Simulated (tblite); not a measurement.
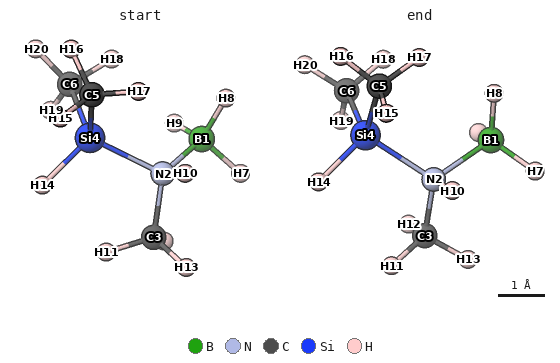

The structure of C₃H₁₄BNSi before (left) and after (right) a relaxation, at one scale.

Style: ball-and-stick. Shown from a free direction.

Method: GFN2-xTB geometry optimisation, gas phase in tblite. 

Describe what moved and what it gained.

Answer. The largest move after the best rigid fit is that of H15, 1.03 Å. Largest moves by element: H 1.03 Å, B 0.42 Å, C 0.40 Å, N 0.24 Å, Si 0.13 Å. Some distances before and after: B1–N2 1.509 → 1.665 Å, C6–H20 1.127 → 1.086 Å, C3–H12 1.120 → 1.087 Å, Si4–C6 1.859 → 1.891 Å. Bond angles that change, for instance: B1–N2–H10 107.7° → 100.1°, H7–B1–H9 106.1° → 112.6°, N2–B1–H9 112.7° → 106.7°. Among other motions, groups turn about Si4–C5 by about 45°, N2–C3 by about 45°, B1–N2 by about 30°. Over 115 geometry steps the energy falls by 83.3 kJ/mol. The run took 1.3 s on 1 thread of Arm Neoverse N1, on a shared host.
